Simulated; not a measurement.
**Al3Pt2: a trial structure relaxed**

Where does Al3Pt2 go from the start given, tetradymite type (R-3m, No. 166)?

Method: DFT PBE, scalar-relativistic, plane waves, PAW.

## (1) The system as given

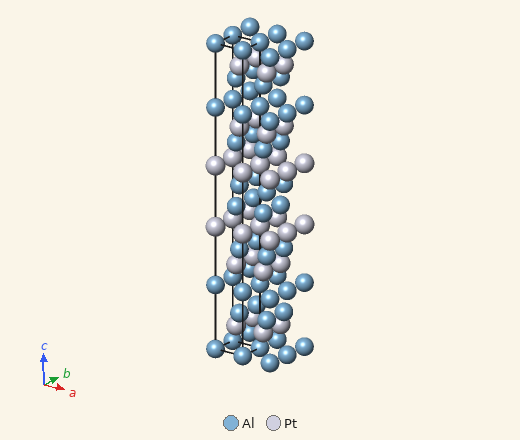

Start, viewed slightly off an axis; aluminium light blue, platinum light grey. 2×2×1 cells are drawn. Atoms on the faces are drawn again on the opposite ones. The cell drawn here is the conventional one.

Structure file:

```cif
data_structure
_symmetry_space_group_name_H-M 'R-3m:H'
_symmetry_Int_Tables_number 166
_cell_length_a 3.4185
_cell_length_b 3.4185
_cell_length_c 23.7695
_cell_angle_alpha 90.000
_cell_angle_beta 90.000
_cell_angle_gamma 120.000
_cell_volume 240.55
loop_
_atom_site_label
_atom_site_type_symbol
_atom_site_symmetry_multiplicity
_atom_site_Wyckoff_symbol
_atom_site_fract_x
_atom_site_fract_y
_atom_site_fract_z
_atom_site_occupancy
Al1 Al 3 a 0.00000 0.00000 0.00000 1
Al2 Al 6 c 0.00000 0.00000 0.20950 1
Pt1 Pt 6 c 0.33333 0.66667 0.06667 1
```

## (2) A first look at the start

input.yaml

```yaml
crystal:
  lattice:
    - [1.7092312988, 0.9868251504, 7.923154087]
    - [-1.7092312988, 0.9868251504, 7.923154087]
    - [0.0, -1.9736503009, 7.923154087]
  atoms:
    - { symbol: Al, position: [0.0, 0.0, 0.0] }
    - { symbol: Al, position: [0.2095, 0.2095, 0.2095] }
    - { symbol: Al, position: [0.7905, 0.7905, 0.7905] }
    - { symbol: Pt, position: [0.4, 0.4, 0.4] }
    - { symbol: Pt, position: [0.6, 0.6, 0.6] }
basis:
  ecutwfc: 420
kpoints:
  mp_grid: { grid: [6, 6, 6] }
hamiltonian:
  xc: pbe
scf:
  occupations: { method: gaussian, width: 0.1 }
  lower_state_search: "off"
output:
  forces: true
  stress: true
  eigenvalues: true
```

Command:

```sh
$ dft run input.yaml --threads 1 --pin off --max-ram 2560MiB --backend cpu --events-out ev --progress --plain --runs-dir out
```

Standard output, cut to the lines that bear on the results:

```text
[...]
SCF converged after 7 iterations
Free energy (F): -26660.329825 eV
[...]
E sigma→0 (E₀):  -26660.325194 eV
Entropy (-TS):   -0.009262 eV (-1.852 meV/atom)
Fermi energy:    13.513208 eV
[...]
--- Forces (eV/Å), atoms counted from 1 ---
  atom   1  Al    -0.00000000     0.00000000     0.00000000
  atom   2  Al    -0.00000000     0.00000000    -0.93510282
  atom   3  Al     0.00000000    -0.00000000     0.93510282
  atom   4  Pt    -0.00000000     0.00000000    -0.88620074
  atom   5  Pt     0.00000000    -0.00000000     0.88620074
[...]
--- Stress (GPa, compression-positive) ---
       15.303233      -0.000000       0.000000
       -0.000000      15.303233      -0.000000
        0.000000      -0.000000      18.001927
  P = ⅓ Tr σ = 16.2028 GPa (162.028 kbar)
--- Band table (eV; the first three rows and the last of 32) ---
  k-point 0: bands = ["-85.0814", "-85.0813", "-39.4057", "-39.3982", "-39.3376", "-39.3376", "-39.3366", "-39.3366", "2.9009", "5.0281", "5.8494", "8.5656", "9.0099", "9.0099", "9.2361", "9.2361", "9.4900", "9.9508", "9.9508", "10.3373", "10.3373", "14.3052", "14.4879", "19.8113", [...]
[...]
```

Wall time 1.7 s (1 thread of Intel Xeon 6975P-C (Granite Rapids), shared host); peak memory 0.4 GiB.

The probe gives pressure 16.2 GPa, largest force 0.94 eV/Å, gap on this mesh none (metal). Stress or forces are large, so a loose relaxation on a coarse mesh comes first.

(Continued in part 2 of 3.)
